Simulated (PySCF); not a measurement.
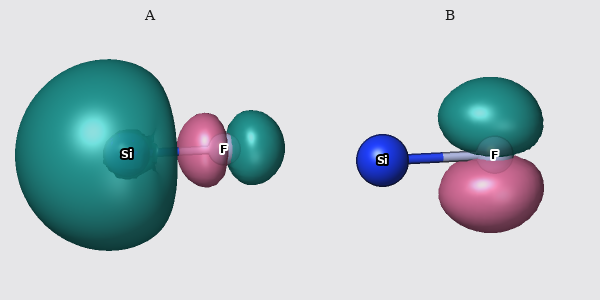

SiF (charge −1, triplet). Two frontier β-spin orbitals, each drawn at the value that holds 80 % of its norm (teal and pink are the two phases), in no order; of a degenerate pair one member is drawn.

The calculation used PBE0/def2-SVPD, non-relativistic Hamiltonian with scalar-relativistic core potentials where named, at a bond length of 1.771 Å in PySCF 2.14.0.

Question: Label each orbital by symmetry, say whether it is occupied, and order them by energy.

Answer: Orbital B: π, occupied in this spin, −5.07 eV; mainly on F (100 %).
Orbital A: σ, occupied in this spin, −2.02 eV; mainly on Si (90 %).
